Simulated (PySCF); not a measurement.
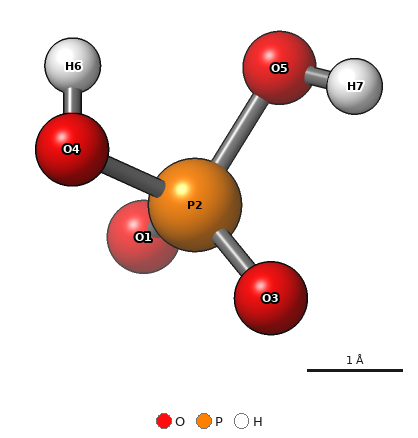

The input geometry (ball-and-stick view, seen at an oblique angle; atoms are numbered from 1 in the order of the input).

# NMR shielding calculation of PH2O4 (charge −1)

The run: NMR shielding calculation of PH2O4 (dihydrogen phosphate), charge −1, SMILES O=P([O-])(O)O. Method and program: GIAO KT2/pcSseg-1 NMR shielding, non-relativistic, gas phase (PySCF 2.14.0).

The geometry comes from this level: GFN2-xTB, MD frame at 900 fs, 350 K. Figures and captions count atoms from 1; the log counts them from 0 in places.

The input:
```
{"job": {"kind": "nmr", "xc": "KT2", "basis": "pcSseg-1", "pop": false}, "charge": -1, "multiplicity": 1}
O      0.283616    -0.662099     2.259983
P      0.135882     0.465492     1.248166
O     -0.696464     0.308307     0.025904
O      1.689548     0.988176     0.857030
O     -0.385400     1.860167     2.066099
H      1.824883     1.536539     1.611657
H     -1.081980     2.187906     1.517163
```

The first line tells a small driver script what to run in PySCF; the rest is the geometry in Å.

Launched with:
```bash
OMP_NUM_THREADS=1 python <driver script> task.json out
```

Output:
```
coarse grid: 7208 points
cycle   1  E = -650.0029917901  dE =  1.121e+00  |g| = 1.605e+00  |ddm| = 2.720e+00
cycle   2  E = -648.5223277527  dE =  1.481e+00  |g| = 3.047e+00  |ddm| = 3.736e+00
cycle   3  E = -650.3924923499  dE = -1.870e+00  |g| = 6.261e-01  |ddm| = 3.224e+00
cycle   4  E = -650.4657135077  dE = -7.322e-02  |g| = 1.965e-01  |ddm| = 5.688e-01
cycle   5  E = -650.4715813824  dE = -5.868e-03  |g| = 5.813e-02  |ddm| = 1.291e-01
cycle   6  E = -650.4719997813  dE = -4.184e-04  |g| = 3.667e-02  |ddm| = 6.558e-02
cycle   7  E = -650.4722506763  dE = -2.509e-04  |g| = 8.430e-03  |ddm| = 2.855e-02
cycle   8  E = -650.4722659035  dE = -1.523e-05  |g| = 1.080e-03  |ddm| = 8.036e-03
cycle   9  E = -650.4722661568  dE = -2.534e-07  |g| = 1.990e-04  |ddm| = 1.022e-03
final grid: 67504 points
cycle  10  E = -650.6548060196  dE = -1.465e-04  |g| = 2.200e-02  |ddm| = 3.895e-02
cycle  11  E = -650.6546363848  dE =  1.696e-04  |g| = 3.739e-02  |ddm| = 3.459e-02
cycle  12  E = -650.6548715729  dE = -2.352e-04  |g| = 5.465e-03  |ddm| = 2.612e-02
cycle  13  E = -650.6548763973  dE = -4.824e-06  |g| = 2.416e-03  |ddm| = 5.278e-03
cycle  14  E = -650.6548774091  dE = -1.012e-06  |g| = 3.248e-04  |ddm| = 1.524e-03
cycle  15  E = -650.6548774252  dE = -1.610e-08  |g| = 1.560e-04  |ddm| = 3.265e-04
cycle  16  E = -650.6548774297  dE = -4.498e-09  |g| = 2.959e-05  |ddm| = 1.239e-04
cycle  17  E = -650.6548774299  dE = -1.689e-10  |g| = 3.825e-06  |ddm| = 2.677e-05
```

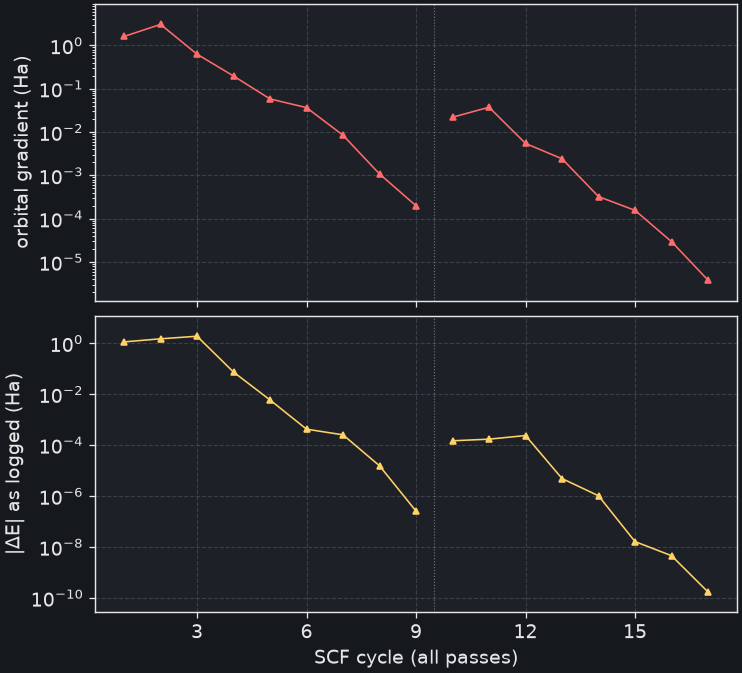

Convergence of the self-consistent field: orbital gradient and size of the energy change against the SCF cycle. The dotted line marks the change from a coarse to the final integration grid. The first 9 cycles use a coarse grid, the final grid takes over at cycle 10, and the field converges after 17 cycles in all.

```
converged SCF energy = -650.6548774299

GIAO shielding tensors (ppm)
atom      isotropic    diamagn.    paramagn.     s11        s22        s33       span
  0 O      163.790     401.514    -237.724    120.524    146.958    223.889    103.365
  1 P      322.954     969.074    -646.120    198.441    254.648    515.771    317.329
  2 O      180.207     404.231    -224.024    130.315    165.291    245.016    114.700
  3 O      208.381     391.567    -183.185    158.750    181.912    284.482    125.732
  4 O      205.683     395.545    -189.862    141.269    164.340    311.439    170.171
  5 H       31.295      31.902      -0.607     23.942     30.419     39.525     15.583
  6 H       30.671      34.280      -3.609     24.119     27.746     40.147     16.028
```

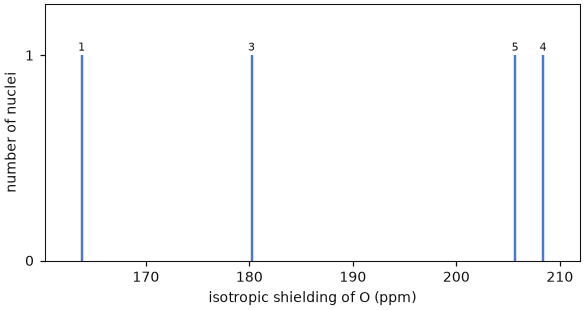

Isotropic shieldings of the oxygen nuclei in this fixed geometry, labelled by atom number; shielding grows to the right, so chemical shift grows to the left. The least shielded is O1 (163.8 ppm), the most shielded O4 (208.4 ppm).

Key numbers:

```json
{"quantity": "outcome", "value": "converged"}
{"quantity": "total energy", "value": "−650.654877 hartree"}
{"quantity": "HOMO", "value": "−0.25 eV"}
{"quantity": "LUMO", "value": "4.70 eV"}
{"quantity": "isotropic shielding, O", "value": "163.8 to 208.4 ppm"}
{"quantity": "isotropic shielding, P", "value": "323.0 ppm"}
{"quantity": "isotropic shielding, H", "value": "30.7 to 31.3 ppm"}
{"quantity": "hardware", "value": "1 CPU thread, shared host"}
{"quantity": "wall time", "value": "6.5 s"}
{"quantity": "peak memory", "value": "0.39 GiB"}
```

Hardware: one thread of Arm Neoverse V2. The machine was shared with other jobs.
